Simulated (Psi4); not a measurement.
**C9H6N2 (SMILES C=N/C(C#CC)=C\C#CC#N) at 5 levels**

Wanted: a comparison of 5 runs (HF/def2-SVP, BP86/6-31G, B3LYP/6-31G*, r2SCAN/6-31G*, BP86/6-31+G*) of C9H6N2. 

The calculation is run with Psi4 1.11.

1 further run of the same task is left out (it didn't finish).

## Step 1: The system as given

The species is C9H6N2 (17 atoms), meant as a singlet with charge 0. SMILES: `C=N/C(C#CC)=C\C#CC#N`. The coordinates come from a GFN2-xTB relaxation. This is one conformer, not always the lowest.

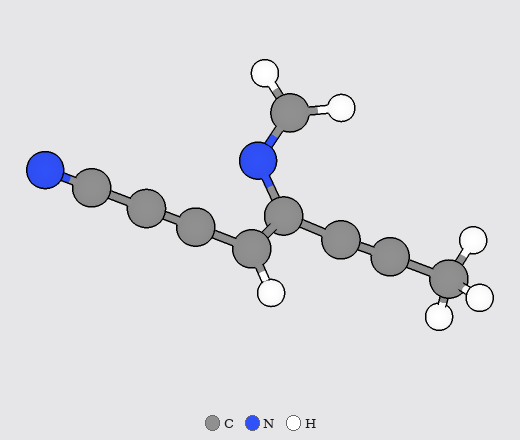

The structure, seen from a chosen angle (carbon grey, nitrogen blue, hydrogen white).

## Step 2: A single-point energy at HF/def2-SVP (run 1)

Input file c9h6n2.dat:

```
memory 3300 MB

molecule m {
  0 1
  C     -0.211250     2.273420     0.024980
  N     -0.692840     1.200140    -0.412780
  C     -0.197420    -0.054740    -0.125940
  C      1.203040    -0.250100    -0.068260
  C      2.404100    -0.333120    -0.026310
  C      3.836450    -0.485890     0.034240
  C     -1.053480    -1.102840     0.025660
  C     -2.432330    -0.957820    -0.011580
  C     -3.642860    -0.841340    -0.046590
  C     -4.990760    -0.712250    -0.081840
  N     -6.137260    -0.602780    -0.106220
  H      0.609130     2.340560     0.745040
  H     -0.651570     3.199640    -0.314460
  H      4.310940     0.482510     0.191120
  H      4.201310    -0.910700    -0.901010
  H      4.107090    -1.152810     0.852760
  H     -0.662290    -2.091860     0.221170
  symmetry c1
  no_reorient
  no_com
}

set basis def2-SVP
set puream true
set e_convergence 1e-09
set d_convergence 1e-08
set scf_type direct

energy_value, wavefunction = energy('hf', return_wfn=True)
oeprop(wavefunction, 'WIBERG_LOWDIN_INDICES', 'DIPOLE', 'LOWDIN_CHARGES')
```

Launch:

```console
psi4 -i c9h6n2.dat -o c9h6n2.out -n 1
```

c9h6n2.out:

```text
[...]
  Running in c1 symmetry.
[...]
  Nuclear repulsion =  450.882847981370389
[...]
  Multiplicity = 1
[...]
  Nalpha       = 37
  Nbeta        = 37
[...]
    Number of basis functions: 184
[...]
   @DF-RHF iter   1:  -452.50536301413871   -1.54832e+00   2.74813e-03 DIIS/ADIIS
[...]
   @RHF iter  23:  -452.68475061211706   -7.27596e-12   4.86617e-09 DIIS
[...]
    Orbital Energies [Eh]
    ---------------------
    Doubly Occupied:
       1A    -15.591854     2A    -15.579356     3A    -11.332003
       4A    -11.318242     5A    -11.292039     6A    -11.287489
       7A    -11.275938     8A    -11.275797     9A    -11.270306
      10A    -11.269835    11A    -11.252781    12A     -1.279081
      13A     -1.214825    14A     -1.118535    15A     -1.082004
      16A     -1.045147    17A     -0.982234    18A     -0.927773
      19A     -0.867196    20A     -0.828014    21A     -0.739061
      22A     -0.718675    23A     -0.666148    24A     -0.648504
      25A     -0.629294    26A     -0.618127    27A     -0.617465
      28A     -0.562028    29A     -0.551609    30A     -0.526159
      31A     -0.523028    32A     -0.466697    33A     -0.439342
      34A     -0.424652    35A     -0.410871    36A     -0.392451
[...]
  @RHF Final Energy:  -452.68475061211706
   => Energetics <=
    Nuclear Repulsion Energy =            450.8828479813703893
    One-Electron Energy =               -1504.4477433368379025
    Two-Electron Energy =                 600.8801447433504563
    Total Energy =                       -452.6847506121171136
[...]
 Multipole Moments:
 ------------------------------------------------------------------------------------
     Multipole            Electronic (a.u.)      Nuclear  (a.u.)        Total (a.u.)
 ------------------------------------------------------------------------------------
 L = 1.  Multiply by 2.5417464519 to convert [e a0] to [Debye]
 Dipole X            :        128.8590236         -125.4837674            3.3752562
 Dipole Y            :         16.9965411          -16.5147324            0.4818087
 Dipole Z            :          8.9378474           -8.4890655            0.4487819
 Magnitude           :                                                    3.4388805
[...]
```

Wall time 58 s (1 thread of AMD EPYC 7R43 (Zen 3), shared host); peak memory 0.45 GiB.

## Step 3: Energy and gradient at BP86/6-31G (run 2)

Input file input.json:

```json
{
  "schema_name": "qcschema_input",
  "schema_version": 1,
  "molecule": {
    "schema_name": "qcschema_molecule",
    "schema_version": 2,
    "symbols": ["C", "N", "C", "C", "C", "C", "C", "C", "C", "C", "N", "H", "H", "H", "H", "H", "H"],
    "geometry": [-0.39920464, 4.29614117, 0.04720536, -1.30927785, 2.26793591, -0.78004115, -0.37306973, -0.10344361, -0.23799211, 2.27341612, -0.4726205, -0.12899271, 4.54309058, -0.62950557, -0.04971869, 7.24983979, -0.91819903, 0.06470422, -1.99078868, -2.08406556, 0.04849037, -4.59643754, -1.81001748, -0.02188303, -6.88400771, -1.58990218, -0.08804234, -9.43116955, -1.34595743, -0.15465519, -11.59774056, -1.13908911, -0.20072671, 1.15108887, 4.42301738, 1.40792155, -1.23128885, 6.0464433, -0.59424328, 8.14649594, 0.91181175, 0.36116446, 7.93932526, -1.72097358, -1.70266214, 7.76127527, -2.17849517, 1.61148285, -1.25154672, -3.95304249, 0.41795073],
    "molecular_charge": 0,
    "molecular_multiplicity": 1,
    "fix_symmetry": "c1"
  },
  "driver": "gradient",
  "model": {
    "method": "bp86",
    "basis": "6-31G"
  },
  "keywords": {
    "puream": true,
    "e_convergence": 1e-09,
    "d_convergence": 1e-08,
    "scf_type": "pk",
    "dft_radial_points": 99,
    "dft_spherical_points": 590,
    "scf_properties": ["DIPOLE", "MULLIKEN_CHARGES", "QUADRUPOLE"]
  }
}
```

Launch:

```console
psi4 --qcschema input.json -n 1 --memory 3300MB
```

stdout:

```text
[...]
  Running in c1 symmetry.
[...]
  Nuclear repulsion =  450.882848038883481
[...]
  Multiplicity = 1
[...]
  Nalpha       = 37
  Nbeta        = 37
[...]
    Number of basis functions: 111
[...]
   @RKS iter   1:  -455.16441249954914   -1.04458e-01   9.19098e-03 DIIS/ADIIS
[...]
   @RKS iter  17:  -455.76830133823086   -1.13687e-13   6.97832e-09 DIIS
[...]
  @RKS Final Energy:  -455.76830133823086
   => Energetics <=
    Nuclear Repulsion Energy =            450.8828480388834805
    One-Electron Energy =               -1506.5293563137199726
    Two-Electron Energy =                 664.6370097415667715
    DFT Exchange-Correlation Energy =     -64.7588028049612632
    Empirical Dispersion Energy =           0.0000000000000000
    VV10 Nonlocal Energy =                  0.0000000000000000
    Total Energy =                       -455.7683013382308559
[...]
  Mulliken Charges: (a.u.)
   Center  Symbol    Alpha    Beta     Spin     Total
       1     C     3.07056  3.07056  0.00000 -0.14112
       2     N     3.61925  3.61925  0.00000 -0.23850
       3     C     2.93769  2.93769  0.00000  0.12463
       4     C     2.97572  2.97572  0.00000  0.04855
       5     C     3.06843  3.06843  0.00000 -0.13685
       6     C     3.24596  3.24596  0.00000 -0.49192
       7     C     3.04179  3.04179  0.00000 -0.08358
       8     C     2.99376  2.99376  0.00000  0.01248
       9     C     2.97632  2.97632  0.00000  0.04736
      10     C     3.08873  3.08873  0.00000 -0.17746
      11     N     3.54290  3.54290  0.00000 -0.08581
[...]
  -Total Gradient:
     Atom            X                  Y                   Z
    ------   -----------------  -----------------  -----------------
       1       -0.013951755495    -0.036335720653    -0.013930118840
       2        0.030704228829     0.019607975114     0.019713158558
       3       -0.019930773203     0.011026678858     0.002609789498
       4        0.038843726114    -0.003917555799    -0.000918363609
       5       -0.035798397770     0.003611779799    -0.001493620961
       6        0.003787366849    -0.001383487047     0.000495905168
       7        0.009386218476     0.010647090734    -0.003364388019
       8       -0.023491880756     0.001707383409     0.000962412352
       9        0.031139823064    -0.001570575274     0.000588256144
      10       -0.086980566347     0.008248117266    -0.001922783132
      11        0.097904696422    -0.009337987115     0.002194916992
      12       -0.007400335444    -0.000553224874    -0.004766298507
[...]
```

It took 79 s on 1 thread of AMD EPYC 7R43 (Zen 3), shared host; peak memory 1.5 GiB.

Runs 3 to 4 aren't shown in full; the table further down has their settings and results.

## Step 4: The energy at BP86/6-31+G(d) (density fitting, spherical functions) (run 5)

Input file job.in:

```
memory 3300 mb

molecule {
  C     -0.39920464     4.29614117     0.04720536
  N     -1.30927785     2.26793591    -0.78004115
  C     -0.37306973    -0.10344361    -0.23799211
  C      2.27341612    -0.47262050    -0.12899271
  C      4.54309058    -0.62950557    -0.04971869
  C      7.24983979    -0.91819903     0.06470422
  C     -1.99078868    -2.08406556     0.04849037
  C     -4.59643754    -1.81001748    -0.02188303
  C     -6.88400771    -1.58990218    -0.08804234
  C     -9.43116955    -1.34595743    -0.15465519
  N    -11.59774056    -1.13908911    -0.20072671
  H      1.15108887     4.42301738     1.40792155
  H     -1.23128885     6.04644330    -0.59424328
  H      8.14649594     0.91181175     0.36116446
  H      7.93932526    -1.72097358    -1.70266214
  H      7.76127527    -2.17849517     1.61148285
  H     -1.25154672    -3.95304249     0.41795073
  units au
  symmetry c1
}

set globals {
  basis 6-31+G*
  reference rks
  puream true
  e_convergence 1e-09
  d_convergence 1e-08
  scf_type df
  dft_radial_points 99
  dft_spherical_points 590
}

energy_value, wavefunction = energy("bp86", return_wfn=True)
oeprop(wavefunction, "WIBERG_LOWDIN_INDICES", "QUADRUPOLE", "LOWDIN_CHARGES", title="BP86")
```

Launch:

```console
psi4 job.in job.out -n 1
```

job.out:

```text
[...]
  Running in c1 symmetry.
[...]
  Nuclear repulsion =  450.882848038883481
[...]
  Multiplicity = 1
[...]
  Nalpha       = 37
  Nbeta        = 37
[...]
    Number of basis functions: 210
[...]
   @DF-RKS iter   1:  -454.91440833942886   -1.69731e-01   6.13347e-03 ADIIS/DIIS
[...]
   @DF-RKS iter  19:  -455.88876145781762   -1.05160e-11   3.04493e-09 DIIS
[...]
  @DF-RKS Final Energy:  -455.88876145781762
   => Energetics <=
    Nuclear Repulsion Energy =            450.8828480388834805
    One-Electron Energy =               -1506.4970573746220452
    Two-Electron Energy =                 664.4527690079976310
    DFT Exchange-Correlation Energy =     -64.7273211300768025
    Empirical Dispersion Energy =           0.0000000000000000
    VV10 Nonlocal Energy =                  0.0000000000000000
    Total Energy =                       -455.8887614578176226
[...]
 Multipole Moments:
 ------------------------------------------------------------------------------------
     Multipole            Electronic (a.u.)      Nuclear  (a.u.)        Total (a.u.)
 ------------------------------------------------------------------------------------
 L = 1.  Multiply by 2.5417464519 to convert [e a0] to [Debye]
 Dipole X            :        -13.5897791           16.9110989            3.3213199
 Dipole Y            :         -2.1863236            2.5134242            0.3271007
 Dipole Z            :         -0.7491026            1.1330740            0.3839714
 Magnitude           :                                                    3.3594039
 L = 2.  Multiply by 1.3450342976 to convert [e a0^2] to [Debye ang]
 Quadrupole XX       :      -2435.5995377         2379.2370748          -56.3624629
 Quadrupole XY       :       -167.6476081          166.7498790           -0.8977291
[...]
```

It took 2.5 min on 1 thread of AMD EPYC 7R43 (Zen 3), shared host; peak memory 2.5 GiB.

## Step 5: The series

```
run                                                level      task  integrals  energy (Eh)  dipole moment (D)  HOMO energy (eV)  LUMO energy (eV)  wall time
  1                                          HF/def2-SVP    energy     direct  -452.684751               8.74             -8.68              0.88       58 s
  2                                           BP86/6-31G  gradient         pk  -455.768301               8.29             -5.54             -3.18       79 s
  3                   B3LYP/6-31G* (spherical functions)    energy     direct  -455.879358               8.16             -6.20             -2.47    2.7 min
  4                  r2SCAN/6-31G* (spherical functions)    energy     direct  -455.607909               8.45             -5.70             -3.10    5.7 min
  5  BP86/6-31+G* (density fitting, spherical functions)    energy         df  -455.888761               8.54             -5.84             -3.48    2.5 min
```

## Step 6: What came out

| quantity | value |
| --- | --- |
| run 5: total energy | -455.88876 Eh |
| run 5: dipole moment | 8.54 D |
| run 5: HOMO energy | -5.84 eV |
| run 5: LUMO energy | -3.48 eV |
| run 5: HOMO–LUMO gap | 2.36 eV |

**Reading.** The dipole moment (its size) runs from 8.16 D (B3LYP/6-31G*) to 8.74 D (HF/def2-SVP). The two ends differ in method and basis. The HOMO–LUMO gap runs from 2.36 eV (BP86/6-31+G*) to 9.56 eV (HF/def2-SVP). Totals of different functionals can't be ranked against each other. All runs together took 13 min, the longest 5.7 min.
